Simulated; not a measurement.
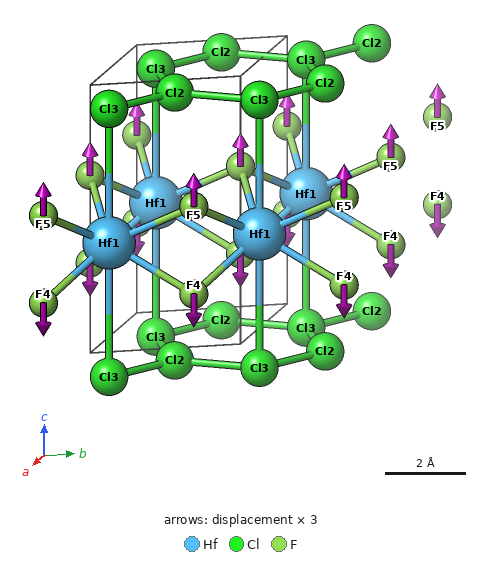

A relaxation of crystalline HfCl$_{2}$F$_{2}$ (a generated structure, set up in P-6m2). The starting structure is drawn; purple arrows show the displacements (the part carried along by the change of the cell is left out), magnified 3 times.

The picture is a ball-and-stick view of the cell of the calculation, repeated 2 × 2 × 1 with one cell outlined, seen slightly off an axis.

Theory: DFT PBE, scalar-relativistic, plane waves, PAW.

The input:
```yaml
crystal:
  lattice:
    - [3.8833053497, 0.0, 0.0]
    - [-1.9416526749, 3.3630410835, 0.0]
    - [0.0, 0.0, 7.027052366]
  atoms:
    - { symbol: Hf, position: [0.6666666667, 0.3333333333, 0.5] }
    - { symbol: Cl, position: [0.3333333333, 0.6666666667, 0.0] }
    - { symbol: Cl, position: [0.6666666667, 0.3333333333, 0.0] }
    - { symbol: F, position: [0.0, 0.0, 0.3366443101] }
    - { symbol: F, position: [0.0, 0.0, 0.6633556899] }
basis:
  ecutwfc: 420
kpoints:
  mp_grid: { grid: [12, 12, 6] }
hamiltonian:
  xc: pbe
scf:
  occupations: { method: gaussian, width: 0.1 }
output:
  forces: true
  stress: true
  eigenvalues: true
relax:
  adjacent_minimum: "off"
  f_tol: 0.01
  max_steps: 80
  cell: { stress_tol: 0.05 }
```

Run as
```bash
dft run input.yaml --threads 1 --pin off --max-ram 2560MiB --backend cpu --events-out ev --progress --plain --runs-dir out
```

Which element moves most?

Answer. Fluorine: up to 0.30 Å, against 0.00 Å for chlorine.

What did the optimiser do to the structure, and how much energy did it gain?

Answer. The largest moves relative to the cell, 0.30 Å, are those of F4 and F5. F5 goes along +c. Cl and Hf stay in place. The drawn cell changes as follows: a = b 3.883 → 4.536 Å (+16.8 %), c 7.027 → 4.803 Å (−31.7 %); the volume changes by −6.8 %. Near-neighbour distances that change, for instance: Hf1–Cl3 3.514 → 2.401 Å, Hf1–Cl2 4.168 → 3.553 Å, Cl2–Cl3 2.242 → 2.619 Å, Hf1–F4 2.519 → 2.833 Å. Among the angles between lasting bonds that change: F4–Hf1–F4 100.9° → 106.4°, Hf1–F5–Hf1 100.9° → 106.4°, F4–Hf1–F5 127.1° → 124.9°. The space group stays P-6m2 (No. 187). After 17 accepted moves (21 points after the start) the energy has fallen by 104 meV per atom. Largest force component: 0.017 eV/Å at the start, 0.00032 eV/Å at the end. Pressure: 0.55 GPa at the start and 0.03 GPa at the end. The line search rejected the trial step at point 11 of the run, counted from 0. At 3 points the geometry stayed and the basis and grid were re-selected for the new cell (energy shift of 27.9 meV per atom at most each time). Cost: 9.7 min on 1 thread of Arm Neoverse V1, on a shared host, peak memory 0.48 GiB.
